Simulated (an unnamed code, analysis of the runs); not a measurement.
# (CH2)2 chain with thiolate ends, between Au electrodes: current against bias, fitted and tested on a withheld row

System: (CH2)2 chain with thiolate ends, between Au electrodes, 47 Au, 2 S, 2 C and 4 H in the cell. Electrodes: Au; the apex atoms were set 7.655 Å apart; the free molecule is SCCS. Cell as run: a = 8.825, b = 8.825, c = 21.729 Å, angles 90.0, 90.0, 60.0°, 55 atoms. From the study “(CH2)2 chain with thiolate ends, between Au (111) faces with adatoms”.

Method: DFT PBE, plane waves, PAW; relaxation of a junction, electrodes held but for their tips; Landauer integrals over the computed T(E), interpolated linearly between its energies (unnamed code). The program's warnings: lead step over 25 meV and xc potential rough in thin density. The junction conducts 0.106 G₀ at 300 K; the nearest peak of T(E) above 0.3 on either side, where the window holds one (others may lie past its ends), lies 0.39 eV below the Fermi level. Semilocal functionals put a molecule's frontier levels too near the Fermi level, so conductances off resonance usually come out too high. The mesh of 4 × 4 points across the current is coarse: where the lead's channel count steps, T(E) can show bumps that belong to the mesh. The free region is short: held atoms still bear up to 0.5 eV/Å after a relaxation. Spin-orbit coupling is left out, which matters for the bands of heavy atoms. The cutoff lies under the value recommended for these files.

Current from the zero-bias T(E). The two levels move by half the bias each and T(E) is held rigid.

The table, with one value held back:

```csv
bias (V),current (μA)
0,0.00
0.1,0.85
0.2,1.85
0.3,3.05
0.4,4.57
0.5,6.65
0.6,9.51
0.7,?
0.8,17.44
```

Q: What current should the row at bias = 0.7 V hold? Fit a suitable law to the other rows.

**Law.** With a transmission fixed at zero bias and a window split evenly, the current is odd in the bias: the first term is the conductance and the next ones follow the change of the transmission across the window. In symbols, I = c1 V + c3 V³ + c5 V⁵, with current in μA.

**Fit.** Least squares on 7 rows gives c1 = 8.2236, c3 = 20.4959 and c5 = 1.1434.

```csv
bias (V),computed,fit,computed − fit
0.1,0.85,0.843,0.007
0.2,1.85,1.809,0.041
0.3,3.05,3.023,0.027
0.4,4.57,4.613,-0.043
0.5,6.65,6.710,-0.060
0.6,9.51,9.450,0.060
0.8,17.44,17.447,-0.007
```

In this fit the linear term is a conductance of 0.106 G₀ (G₀ = 77.48 μS).

**Prediction.** At bias = 0.7 V the law predicts 12.979 μA. The computed value is 13.18 μA, 0.201 above the prediction (1.6 % of it). The row lies between fitted rows, so this is an interpolation. The miss is 5 times the rms residual of the fit, 0.040.

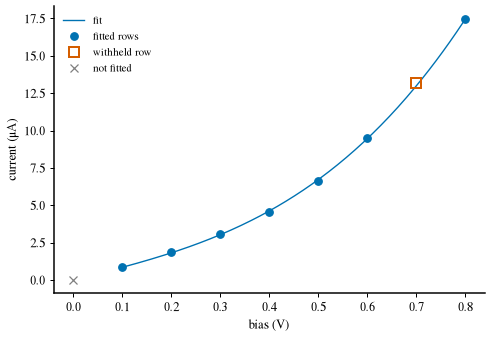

The rows, the fitted law and the withheld row.

The run (unnamed code, SCF, transmission and DOS, PBE, H4Au47C2S2, 55 atoms, k-mesh 4×4×1, cutoff 420 eV) took 57 min on 16 threads of Arm Neoverse N1, shared host.

[Logs are printed without paths, hosts, clocks, repeated set-up lines and the standing remarks that a program may print on its own settings, such as how far it seeks lower states.]

[Hosts, paths, dates, database ids (printed as entryN), source tags and the programs' standing remarks are cut or masked in the printed files.]
